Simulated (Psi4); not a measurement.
**SnH2F2 (SMILES [F][SnH2][F]) at M06-2X/def2-SV(P) (core potential, sweep point 1)**

Aim: the vertical singlet–triplet gap of SnH2F2 at M06-2X/def2-SV(P) (core potential, sweep point 1), from 2 runs. The job is set up through a Python script.

The calculation is run with Psi4 1.11.

### 1 Starting point

SnH2F2: 5 atoms, total charge 0, spin state singlet. As SMILES, `[F][SnH2][F]`. Geometry: relaxed at PBE0-D4/def2-TZVP.

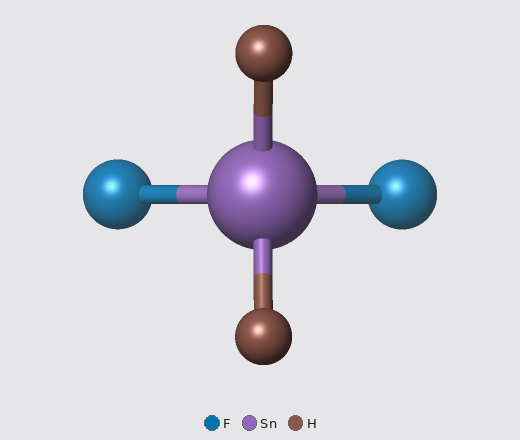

Viewed from a chosen angle; fluorine blue, tin purple, hydrogen brown.

### 2 A single-point energy at M06-2X/def2-SV(P) (core potential, sweep point 1)

f2h2sn.py

```python
import psi4

psi4.set_memory(1600000000)
psi4.set_num_threads(1)
psi4.set_output_file('output.dat', False)

m = psi4.geometry("""
0 1
F     -0.64912092    -0.67330942     3.29076907
Sn     0.24358570    -0.13832795    -0.16289439
F     -2.32663080     2.09891881    -1.34624089
H     -0.16516206    -2.92359529    -1.68015550
H      2.99181440     1.49685206    -0.17952398
units au
symmetry c1
""")

options = {'basis': 'def2-SV(P)', 'reference': 'rks', 'puream': True, 'scf_type': 'pk', 'dft_radial_points': 99, 'dft_spherical_points': 590}
psi4.set_options(options)

e = psi4.energy('M06-2X')
print(f'total energy {e:.8f} hartree = {e * 27.211386:.5f} eV')
```

Launch:

```bash
$ python f2h2sn.py
```

output.dat:

```text
[...]
    !!!  WARNING: ECP capability is in beta. Please check occupations closely.  !!!
[...]
  Running in c1 symmetry.
[...]
  Nuclear repulsion =  144.609737176078340
[...]
  Multiplicity = 1
[...]
  Nalpha       = 21
  Nbeta        = 21
[...]
    Number of basis functions: 58
[...]
   @RKS iter   1:  -414.78064808077147   -1.85462e+00   1.05177e-02 ADIIS/DIIS
[...]
   @RKS iter   8:  -414.91162591544094   -3.08405e-08   5.53196e-07 DIIS
[...]
    Orbital Energies [Eh]
    ---------------------
    Doubly Occupied:
       1A    -25.199412     2A    -25.199392     3A     -5.382280
       4A     -3.699148     5A     -3.698057     6A     -3.695381
       7A     -1.280556     8A     -1.265962     9A     -1.210194
      10A     -1.208743    11A     -1.206686    12A     -1.186938
      13A     -1.162906    14A     -0.612744    15A     -0.500060
      16A     -0.497985    17A     -0.494628    18A     -0.470043
      19A     -0.462426    20A     -0.449075    21A     -0.407852
[...]
  @RKS Final Energy:  -414.91162591544094
   => Energetics <=
    Nuclear Repulsion Energy =            144.6097371760783403
    One-Electron Energy =                -944.6991841639937775
    Two-Electron Energy =                 404.3485462551803948
    DFT Exchange-Correlation Energy =     -19.1707251827059721
    Empirical Dispersion Energy =           0.0000000000000000
    VV10 Nonlocal Energy =                  0.0000000000000000
    Total Energy =                       -414.9116259154409363
[...]
 Multipole Moments:
 ------------------------------------------------------------------------------------
     Multipole            Electronic (a.u.)      Nuclear  (a.u.)        Total (a.u.)
 ------------------------------------------------------------------------------------
 L = 1.  Multiply by 2.5417464519 to convert [e a0] to [Debye]
 Dipole X            :         13.2400293          -12.1669827            1.0730466
 Dipole Y            :         -6.5083183            5.9808578           -0.5274605
 Dipole Z            :         -8.6801118            7.9766790           -0.7034329
 Magnitude           :                                                    1.3872496
[...]
```

On the terminal:

```text
total energy -414.91162592 hartree = -11290.32041 eV
```

It took 6 s on 1 thread of Intel Xeon 6975P-C (Granite Rapids), shared host; peak memory 1.2 GiB.

### 3 The triplet, same level

calc.py

```python
import psi4

psi4.set_memory(1600000000)
psi4.set_num_threads(1)
psi4.core.set_output_file('output.dat', False)

geom = psi4.geometry("""
0 3
F     -0.64912092    -0.67330942     3.29076907
Sn     0.24358570    -0.13832795    -0.16289439
F     -2.32663080     2.09891881    -1.34624089
H     -0.16516206    -2.92359529    -1.68015550
H      2.99181440     1.49685206    -0.17952398
units bohr
symmetry c1
""")

psi4.set_options({
    'reference': 'uks',
    'puream': True,
    'scf_type': 'pk',
    'dft_radial_points': 99,
    'dft_spherical_points': 590,
    'maxiter': 100,
})

e, wfn = psi4.energy('m06-2x/def2-SV(P)', return_wfn=True)
print('E =', round(e, 9))
for k, v in sorted(psi4.core.scalar_variables().items()):
    print(f'{k:45s} {v:18.10f}')
```

Launch:

```bash
$ python calc.py
```

output.dat:

```text
[...]
    !!!  WARNING: ECP capability is in beta. Please check occupations closely.  !!!
[...]
  Running in c1 symmetry.
[...]
  Nuclear repulsion =  144.609737176078340
[...]
  Multiplicity = 3
[...]
  Nalpha       = 22
  Nbeta        = 20
[...]
    Number of basis functions: 58
[...]
   @UKS iter   1:  -414.45574127100861   -1.52972e+00   1.16055e-02 DIIS/ADIIS
[...]
   @UKS iter  19:  -414.65021088028237   -7.87072e-08   8.36938e-07 DIIS
[...]
   @S^2 Observed:                2.008197174E+00
[...]
    Orbital Energies [Eh]
    ---------------------
    Alpha Occupied:
       1A    -25.207766     2A    -25.207735     3A     -5.375156
       4A     -3.695679     5A     -3.685621     6A     -3.685480
       7A     -1.281865     8A     -1.272348     9A     -1.209326
      10A     -1.204102    11A     -1.199022    12A     -1.190118
      13A     -1.159334    14A     -0.648532    15A     -0.530620
      16A     -0.514228    17A     -0.512487    18A     -0.483416
      19A     -0.475322    20A     -0.470642    21A     -0.464895
      22A     -0.156090
    Alpha Virtual:
      23A      0.005623    24A      0.016898    25A      0.099535
[...]
  @UKS Final Energy:  -414.65021088028237
   => Energetics <=
    Nuclear Repulsion Energy =            144.6097371760783403
    One-Electron Energy =                -944.4350819122601024
    Two-Electron Energy =                 404.3441922004016646
    DFT Exchange-Correlation Energy =     -19.1690583445023464
    Empirical Dispersion Energy =           0.0000000000000000
    VV10 Nonlocal Energy =                  0.0000000000000000
    Total Energy =                       -414.6502108802823727
  UHF NO Occupations:
  HONO-2 :   20  A 1.9975721
  HONO-1 :   21  A 1.0000000
[...]
 Multipole Moments:
 ------------------------------------------------------------------------------------
     Multipole            Electronic (a.u.)      Nuclear  (a.u.)        Total (a.u.)
 ------------------------------------------------------------------------------------
 L = 1.  Multiply by 2.5417464519 to convert [e a0] to [Debye]
 Dipole X            :         13.0516024          -12.1669827            0.8846197
 Dipole Y            :         -6.4162952            5.9808578           -0.4354374
 Dipole Z            :         -8.5575473            7.9766790           -0.5808683
 Magnitude           :                                                    1.1443626
[...]
```

The script printed:

```text
E = -414.65021088
CURRENT ENERGY                                   -414.6502108803
CURRENT REFERENCE ENERGY                         -414.6502108803
DD SOLVATION ENERGY                                 0.0000000000
DFT FUNCTIONAL TOTAL ENERGY                      -414.6502108803
DFT TOTAL ENERGY                                 -414.6502108803
DFT VV10 ENERGY                                     0.0000000000
DFT XC ENERGY                                     -19.1690583445
GRID ELECTRONS ALPHA                               22.0000097621
GRID ELECTRONS BETA                                20.0000089938
GRID ELECTRONS TOTAL                               42.0000187559
NUCLEAR REPULSION ENERGY                          144.6097371761
ONE-ELECTRON ENERGY                              -944.4350819123
PCM POLARIZATION ENERGY                             0.0000000000
PE ENERGY                                           0.0000000000
SCF ITERATION ENERGY                             -414.6502108803
SCF ITERATIONS                                     19.0000000000
SCF TOTAL ENERGY                                 -414.6502108803
TWO-ELECTRON ENERGY                               404.3441922004
XC GRID RADIAL POINTS                              99.0000000000
XC GRID SPHERICAL POINTS                          590.0000000000
XC GRID TOTAL POINTS                           279609.0000000000
```

Wall time 15 s (1 thread of Intel Xeon 6975P-C (Granite Rapids), shared host); peak memory 1.2 GiB.

### 4 Results

At M06-2X/def2-SV(P) (core potential, sweep point 1):

| quantity | value |
| --- | --- |
| singlet: total energy | -414.91163 Eh |
| singlet: dipole moment | 3.53 D |
| singlet: HOMO energy | -11.10 eV |
| singlet: LUMO energy | 0.34 eV |
| singlet: HOMO–LUMO gap | 11.43 eV |
| triplet: total energy | -414.65021 Eh |
| triplet: dipole moment | 2.91 D |
| triplet: HOMO energy (highest over α and β) | -4.25 eV |
| triplet: ⟨S²⟩ | 2.008 |
| vertical energy of the triplet above the singlet | 7.113 eV |

What this shows: At this shape the triplet lies 7.11 eV (686 kJ/mol) above the singlet.
